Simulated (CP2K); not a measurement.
# Pade/SZV-MOLOPT-SR-GTH (core potential) run of C2F4 (tetrafluoroethylene)

What is the vertical singlet–triplet gap of C2F4 (tetrafluoroethylene) at Pade/SZV-MOLOPT-SR-GTH (core potential)? 

Program for the calculation: CP2K 2026.2.

1 further run of the same task is left out (set aside as unsound or not needed).

## 1. Starting point

C2F4: 6 atoms, total charge 0, spin state singlet. As SMILES, `FC(F)=C(F)F`. Geometry: relaxed at PBE0-D4/def2-TZVP.

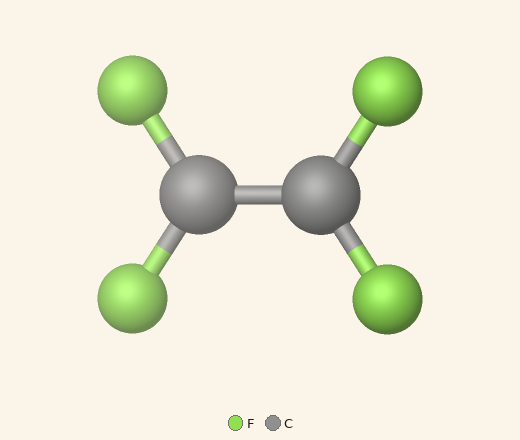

Viewed from a chosen angle; fluorine green, carbon grey.

## 2. The energy at Pade/SZV-MOLOPT-SR-GTH (core potential)

File qs.inp:

```
&GLOBAL
   PROJECT_NAME qs
   RUN_TYPE ENERGY
   PRINT_LEVEL MEDIUM
&END

&FORCE_EVAL
   METHOD QUICKSTEP
   &DFT
      BASIS_SET_FILE_NAME BASIS_MOLOPT
      POTENTIAL_FILE_NAME GTH_POTENTIALS
      &QS
         METHOD GPW
         EPS_DEFAULT 1.0E-10
      &END
      # real-space grids
      &MGRID
         CUTOFF 400
         REL_CUTOFF 50
         NGRIDS 4
      &END
      # no periodic images
      &POISSON
         PERIODIC NONE
         POISSON_SOLVER MULTIPOLE
      &END
      # SCF settings
      &SCF
         SCF_GUESS ATOMIC
         EPS_SCF 1.0E-06
         MAX_SCF 30
         &OT
            MINIMIZER DIIS
            PRECONDITIONER FULL_SINGLE_INVERSE
         &END
         &OUTER_SCF
            EPS_SCF 1.0E-06
            MAX_SCF 10
         &END
      &END
      &XC
         &XC_FUNCTIONAL PADE
         &END
      &END
      # extra output
      &PRINT
         &MOMENTS
            PERIODIC F
            REFERENCE COM
            MAX_MOMENT 1
         &END
         &MO_CUBES
            NLUMO 3
            NHOMO -1
            WRITE_CUBE F
         &END
         &HIRSHFELD OFF
         &END
      &END
   &END
   # structure
   &SUBSYS
      &CELL
         ABC 9.3 10 8.7
         PERIODIC NONE
      &END
      &COORD
         F      1.169200    -1.134500    -0.708000
         C      0.202500    -0.640200     0.025700
         F     -0.337500    -1.520600     0.832300
         C     -0.188400     0.618800    -0.041100
         F      0.351500     1.499300    -0.847600
         F     -1.155200     1.113100     0.692600
      &END
      &TOPOLOGY
         &CENTER_COORDINATES
         &END
      &END
      &KIND F
         BASIS_SET SZV-MOLOPT-SR-GTH-q7
         POTENTIAL GTH-PADE-q7
      &END
      &KIND C
         BASIS_SET SZV-MOLOPT-SR-GTH-q4
         POTENTIAL GTH-PADE-q4
      &END
   &END
&END
```

Command:

```
$ OMP_NUM_THREADS=1 cp2k.psmp qs.inp > qs.out
```

What it wrote:

```text
CP2K| version string:                                       CP2K version 2026.2
[...]
 GLOBAL| Method name                                                        CP2K
[...]
 GLOBAL| Run type                                                         ENERGY
[...]
 DFT| Spin restricted Kohn-Sham (RKS) calculation                            RKS
 DFT| Multiplicity                                                             1
[...]
 DFT| Charge                                                                   0
[...]
 FUNCTIONAL| PADE:
 QS| Method:                                                                 GPW
[...]
 QS| Density cutoff [a.u.]:                                                200.0
[...]
 QS| Relative density cutoff [a.u.]:                                        25.0
[...]
                             - Atoms:                                          6
[...]
                             - Spherical basis functions:                     24
[...]
 Number of electrons:                                                         36
[...]
     1 OT DIIS     0.80E-01    0.4     0.21907680      -106.0254929290 -1.06E+02
[...]
     3 OT DIIS     0.80E-01    0.4     0.00000042      -107.8610443778 -7.10E-11
  *** SCF run converged in     3 steps ***
[...]
  Overlap energy of the core charge distribution:               0.00000282211060
  Self energy of the core charge distribution:               -278.89558191101401
  Core Hamiltonian energy:                                     79.98563109056758
  Hartree energy:                                             112.63261543739665
  Exchange-correlation energy:                                -21.58371181689228
  Total energy:                                              -107.86104437783143
[...]
                     Mulliken Population Analysis
 #  Atom  Element  Kind  Atomic population                           Net charge
       1     F        1          7.240158                             -0.240158
       2     C        2          3.519625                              0.480375
       3     F        1          7.240214                             -0.240214
       4     C        2          3.519624                              0.480376
       5     F        1          7.240207                             -0.240207
       6     F        1          7.240172                             -0.240172
 # Total charge                             36.000000                 -0.000000
[...]
  Dipole moment [Debye]
    X=  0.3271177E-03 Y= -0.1498085E-03 Z= -0.2179611E-03  Total=      0.0004207
[...]
 HOMO - LUMO gap [eV] :    5.474445
 ENERGY| Total FORCE_EVAL ( QS ) energy [hartree]           -107.861044377831433
[...]
```

It took 14 s on 1 thread of AMD EPYC 9R14 (Zen 4), shared host; peak memory 0.69 GiB.

## 3. The triplet

File job.inp:

```
&GLOBAL
    PROJECT_NAME job
    RUN_TYPE ENERGY
    PRINT_LEVEL MEDIUM
&END GLOBAL
&FORCE_EVAL
    METHOD Quickstep
    &DFT
        BASIS_SET_FILE_NAME BASIS_MOLOPT
        POTENTIAL_FILE_NAME GTH_POTENTIALS
        MULTIPLICITY 3
        UNRESTRICTED_KOHN_SHAM T
        &QS
            METHOD GPW
            EPS_DEFAULT 1.0E-10
        &END QS
        ! plane-wave cutoff in Ry
        &MGRID
            CUTOFF 400
            REL_CUTOFF 50
            NGRIDS 4
        &END MGRID
        ! cluster boundary conditions
        &POISSON
            PERIODIC NONE
            POISSON_SOLVER MULTIPOLE
        &END POISSON
        ! SCF settings
        &SCF
            SCF_GUESS ATOMIC
            EPS_SCF 1.0E-06
            MAX_SCF 30
            &OT
                MINIMIZER CG
                PRECONDITIONER FULL_ALL
            &END OT
            &OUTER_SCF
                EPS_SCF 1.0E-06
                MAX_SCF 10
            &END OUTER_SCF
        &END SCF
        &XC
            &XC_FUNCTIONAL PADE
            &END XC_FUNCTIONAL
        &END XC
        &PRINT
            &MOMENTS
                PERIODIC F
                REFERENCE COM
                MAX_MOMENT 1
            &END MOMENTS
            &MO_CUBES
                NLUMO 5
                NHOMO -1
                WRITE_CUBE F
            &END MO_CUBES
            &HIRSHFELD OFF
            &END HIRSHFELD
        &END PRINT
    &END DFT
    &SUBSYS
        &CELL
            ABC 9.3 10 8.7
            PERIODIC NONE
        &END CELL
        &COORD
            UNIT bohr
            F      2.2094678    -2.1438943    -1.3379261
            C      0.3826695    -1.2098027     0.0485660
            F     -0.6377826    -2.8735175     1.5728191
            C     -0.3560244     1.1693625    -0.0776677
            F      0.6642387     2.8332664    -1.6017319
            F     -2.1830116     2.1034541     1.3088243
        &END COORD
        &TOPOLOGY
            &CENTER_COORDINATES
            &END CENTER_COORDINATES
        &END TOPOLOGY
        &KIND F
            BASIS_SET SZV-MOLOPT-SR-GTH-q7
            POTENTIAL GTH-PADE-q7
        &END KIND
        &KIND C
            BASIS_SET SZV-MOLOPT-SR-GTH-q4
            POTENTIAL GTH-PADE-q4
        &END KIND
    &END SUBSYS
&END FORCE_EVAL
```

Command:

```
$ OMP_NUM_THREADS=1 cp2k.psmp job.inp > job.out
```

What it wrote:

```text
CP2K| version string:                                       CP2K version 2026.2
[...]
 GLOBAL| Method name                                                        CP2K
[...]
 GLOBAL| Run type                                                         ENERGY
[...]
 DFT| Spin unrestricted (spin-polarized) Kohn-Sham calculation               UKS
 DFT| Multiplicity                                                             3
[...]
 DFT| Charge                                                                   0
[...]
 FUNCTIONAL| PADE:
 QS| Method:                                                                 GPW
[...]
 QS| Density cutoff [a.u.]:                                                200.0
[...]
 QS| Relative density cutoff [a.u.]:                                        25.0
[...]
                             - Atoms:                                          6
[...]
                             - Spherical basis functions:                     24
[...]
 Number of electrons:                                                         19
[...]
     1 OT CG       0.15E+00    0.6     0.12973869      -105.6712114173 -1.06E+02
[...]
     2 OT CG       0.50E+00    0.7     0.00000017      -107.6899238302 -6.15E-10
  *** SCF run converged in     2 steps ***
[...]
  Overlap energy of the core charge distribution:               0.00000282211106
  Self energy of the core charge distribution:               -278.89558191101401
  Core Hamiltonian energy:                                     80.39535580210895
  Hartree energy:                                             112.44485381622398
  Exchange-correlation energy:                                -21.63455435965360
  Total energy:                                              -107.68992383022359
[...]
                     Mulliken Population Analysis
 #  Atom  Element  Kind  Atomic population (alpha,beta) Net charge  Spin moment
       1     F        1         3.671425     3.560526    -0.231951     0.110900
       2     C        2         2.157144     1.378903     0.463952     0.778241
       3     F        1         3.671428     3.560569    -0.231996     0.110859
       4     C        2         2.157147     1.378898     0.463955     0.778249
       5     F        1         3.671428     3.560567    -0.231994     0.110861
       6     F        1         3.671428     3.560537    -0.231965     0.110891
 # Total charge and spin       19.000000    17.000000    -0.000000     2.000000
[...]
  Dipole moment [Debye]
    X=  0.2885971E-03 Y= -0.1788057E-03 Z= -0.2038328E-03  Total=      0.0003960
[...]
 HOMO - LUMO gap [eV] :    4.672983
 ENERGY| Total FORCE_EVAL ( QS ) energy [hartree]           -107.689923830223591
[...]
```

It took 39 s on 1 thread of AMD EPYC 9R14 (Zen 4), shared host; peak memory 0.75 GiB.

## 4. What came out

At Pade/SZV-MOLOPT-SR-GTH (core potential):

| quantity | value |
| --- | --- |
| singlet: total energy | -107.86104 Eh |
| singlet: dipole moment | 0.00 D |
| singlet: HOMO energy | -7.28 eV |
| singlet: LUMO energy | -1.80 eV |
| singlet: HOMO–LUMO gap | 5.47 eV |
| triplet: total energy | -107.68992 Eh |
| triplet: dipole moment | 0.00 D |
| triplet: HOMO energy (highest over α and β) | -2.30 eV |
| triplet: ⟨S²⟩ | 2.002 |
| vertical energy of the triplet above the singlet | 4.656 eV |

At this shape the triplet lies 4.66 eV (107 kcal/mol) above the singlet. In a minimal basis such a difference can be off by several eV, whatever the method.
